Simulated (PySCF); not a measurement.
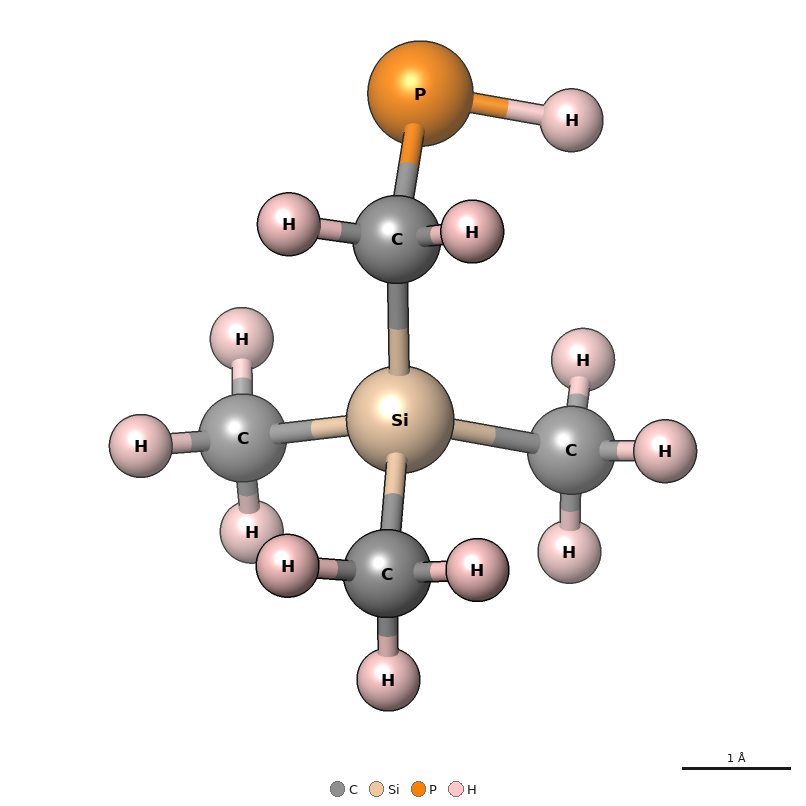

Atoms fade into the background with distance from the viewer. Charge −1, singlet. The computed structure is the end point of a PBE0-D3(BJ)/def2-SVP optimisation. No frequency run is at hand to confirm it as a minimum. Masses are those of the most abundant isotopes; constants are for the rigid equilibrium geometry.

Q: What kind of rotor is it, and what are its rotational constants in GHz?

A: An asymmetric top (C1): A = 3.09, B = 1.29, C = 1.27 GHz. Ray's parameter κ is −0.98, close to the prolate limit.

The PBE0-D3(BJ)/def2-SVP geometry optimisation behind this (18 atoms in its input) took 1.9 min of wall time on one thread of Arm Neoverse V1, with a peak memory of 0.64 GiB. The host was shared with other jobs, which can slow a run.
